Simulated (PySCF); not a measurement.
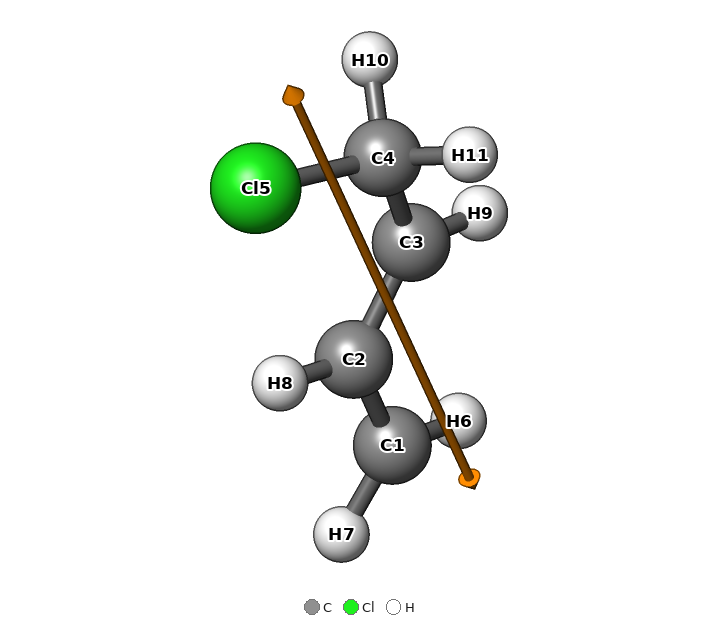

The double arrow shows the direction of the transition dipole to excited singlet state 2 (its length means nothing). The species has charge +1 and is a spin singlet. Geometry: a frame of a GFN2-xTB molecular-dynamics simulation, not a minimum. Method: TDDFT PBE0/def2-SVPD, vertical, gas phase, core orbitals frozen in the response (PySCF 2.14.0).

Question. How is the transition polarised?

Answer. Nearly parallel to the C1–C2 bond.

Question. Where does the transition lie, and how strong is it?

Answer. 2.73 eV (454 nm), oscillator strength 0.048, mainly HOMO → LUMO (weight 0.99); transition dipole 2.15 D.

The TDDFT PBE0/def2-SVPD run behind this (11 atoms in its input) needed 11 s of wall time on one thread of Arm Neoverse V2, with a peak memory of 0.67 GiB. The host was shared, so the time is rough.
